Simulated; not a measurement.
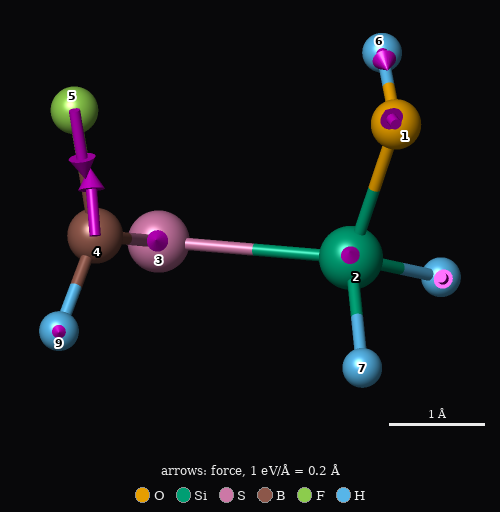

Starting geometry of BSiH4SOF (coarse preliminary run) with the computed forces as purple arrows. Style: ball-and-stick. Shown at a tilt.

The start comes from a force field.

Theory: RKS PBE-D4/def2-SVP.

Input file:
```yaml
crystal:
  periodic: [false, false, false]
  atoms:
    - {symbol: O, position_ang: [0.922600, -0.385100, -1.526300]}
    - {symbol: Si, position_ang: [0.533800, -1.034200, -0.004000]}
    - {symbol: S, position_ang: [-1.437400, -0.401100, 0.654100]}
    - {symbol: B, position_ang: [-0.809700, 1.414600, 0.754200]}
    - {symbol: F, position_ang: [-1.045700, 2.253900, -0.410700]}
    - {symbol: H, position_ang: [0.156500, -0.666300, -2.130100]}
    - {symbol: H, position_ang: [1.586400, -0.600900, 0.967800]}
    - {symbol: H, position_ang: [0.600500, -2.480500, -0.119500]}
    - {symbol: H, position_ang: [-0.418600, 1.853300, 1.797500]}
basis:
  gaussian: {orbitals: def2-SVP}
hamiltonian: {xc: pbe, dispersion: d4}
relax: {f_tol: 0.03, max_steps: 200}
```

Run as
```bash
dft run in.yaml --threads 4 --pin off --events-out ev --progress --plain --max-ram 10444MiB
```

Question: What follows when this structure is relaxed?

Answer: It isn't relaxed: the largest force vector, on F5, is 3.92 eV/Å. The final displacements follow the starting forces only in part (cosine between the two patterns 0.33). Over 19 accepted moves (21 points after the start) the energy falls by 0.863 eV. The largest force component goes from 3.2 to 0.011 eV/Å. The line search rejected the trial steps at points 8, 15 of the run, counted from 0. The atom that moves furthest after the best rigid fit is F5 (1.57 Å). By element the largest moves are F 1.57 Å, H 1.29 Å, S 0.31 Å, O 0.30 Å, B 0.18 Å, Si 0.02 Å. Near-neighbour distances that change, for instance: B4–F5 1.455 → 1.332 Å, S3–B4 1.924 → 1.815 Å, Si2–H8 1.452 → 1.503 Å, O1–H6 1.015 → 0.974 Å. Bond angles that change, for instance: Si2–O1–H6 104.7° → 115.6°, S3–Si2–H8 110.9° → 103.2°, Si2–S3–B4 89.7° → 97.2°. Among other motions, groups turn about S3–B4 by about 85°. Cost: 15 s on 4 threads of Intel Xeon 6975P-C, on a shared host.
